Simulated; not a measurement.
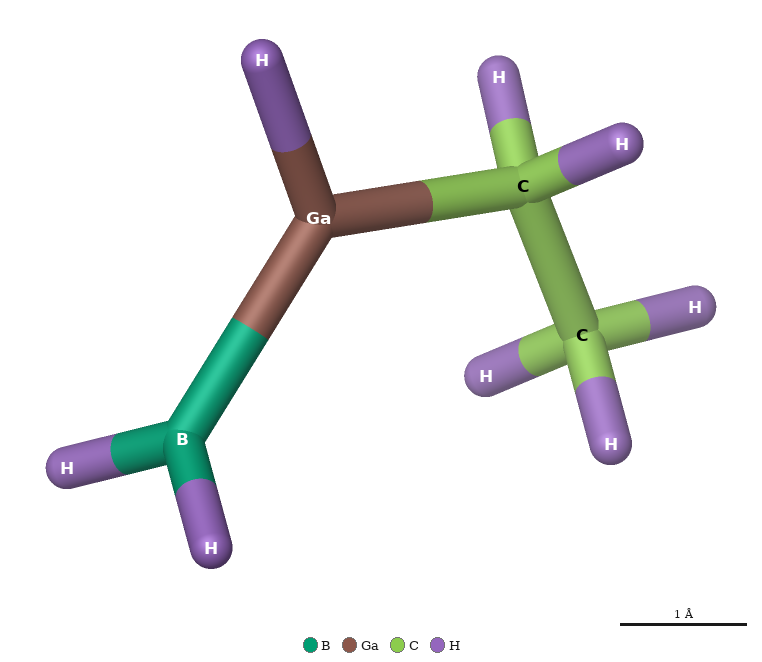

The structure as it stands in the input.

Input:

```yaml
crystal:
  periodic: [false, false, false]
  atoms:
    - {symbol: B, position_ang: [-0.350502, 2.221168, -0.856223]}
    - {symbol: Ga, position_ang: [1.051347, 0.842892, -0.204574]}
    - {symbol: C, position_ang: [0.617707, -0.988284, 0.424922]}
    - {symbol: C, position_ang: [-0.853894, -1.382210, 0.426282]}
    - {symbol: H, position_ang: [-0.685781, 2.302591, -2.004989]}
    - {symbol: H, position_ang: [-0.881714, 2.998236, -0.112803]}
    - {symbol: H, position_ang: [2.589438, 1.218430, -0.185046]}
    - {symbol: H, position_ang: [1.047932, -1.080817, 1.429482]}
    - {symbol: H, position_ang: [1.205695, -1.676102, -0.194807]}
    - {symbol: H, position_ang: [-1.287910, -1.326250, -0.575745]}
    - {symbol: H, position_ang: [-1.004977, -2.404951, 0.786094]}
    - {symbol: H, position_ang: [-1.447330, -0.724702, 1.067406]}
basis:
  gaussian: {orbitals: def2-SVP}
hamiltonian: {xc: {name: r2SCAN}, dispersion: d3bjatm}
md: {timestep: 2 fs, n_steps: 50, ensemble: nve, temperature: 300, initial_velocities: maxwell_boltzmann, seed: 671}
```

Command:

```sh
dft run in.yaml --threads 2 --pin off --events-out ev --progress --plain --max-ram 4352MiB
```

What the program printed (its end):

```
mean field -55246.05336093 eV, -2030.2550138942 hartree, gradient 2.3e-5 eV, S^2 0.000000; 1 other end points of the search recorded, 0 dependent functions left out
the calculation of the forces begins
reference -55246.05337349 eV, -2030.2550143558 hartree; 28, 28 occupied and 86, 86 virtual orbitals, 1289 factors
md step    50: t =   100.00 fs  T =   164.1 K  F+E_penalty+E_count = -55246.11265981 eV  E_kin = 0.212165 eV  conserved = -55245.90049504 eV  (30 SCF iters, 3 dispersion substeps)
Total energy: -55246.11267237 eV, -2030.2571935493 hartree
Atom 0 at    -0.399016     2.196641    -0.615566 Å, force     0.172172     0.122288    -0.325949 eV/Å
Atom 1 at     1.085737     0.845565    -0.260584 Å, force    -1.220636    -0.613145     0.311848 eV/Å
Atom 2 at     0.537470    -0.887121     0.593692 Å, force    -0.195529     0.527416     0.453861 eV/Å
Atom 3 at    -0.890677    -1.458715     0.310093 Å, force     0.782709    -0.452105     0.829105 eV/Å
Atom 4 at    -0.907505     2.277581    -1.703655 Å, force    -0.108274    -0.115045    -0.239317 eV/Å
Atom 5 at    -0.867777     2.982040     0.152034 Å, force    -0.091549     0.165971     0.425161 eV/Å
Atom 6 at     2.557415     0.991845    -0.497485 Å, force     1.133105     0.195005    -0.167791 eV/Å
Atom 7 at     0.700202    -0.570639     1.669492 Å, force    -0.599060    -0.120540    -0.418332 eV/Å
Atom 8 at     1.341885    -1.639562     0.519016 Å, force    -0.221237    -0.187922    -0.445463 eV/Å
Atom 9 at    -0.933667    -1.894611    -0.700454 Å, force    -0.048841     0.143364    -0.059468 eV/Å
Atom 10 at    -1.081784    -2.309840     1.012554 Å, force    -0.090494     0.374628    -0.319590 eV/Å
Atom 11 at    -1.737500    -0.746038     0.424877 Å, force     0.487633    -0.039916    -0.044064 eV/Å
Dipole moment:    -0.035476    -0.072280     0.042833 e Å
```

The calculation finished and met its thresholds.

Run time: the run behind this (12 atoms in its input) took 3.3 min on 2 threads of Arm Neoverse V1. The host was shared, and the program was a development build.
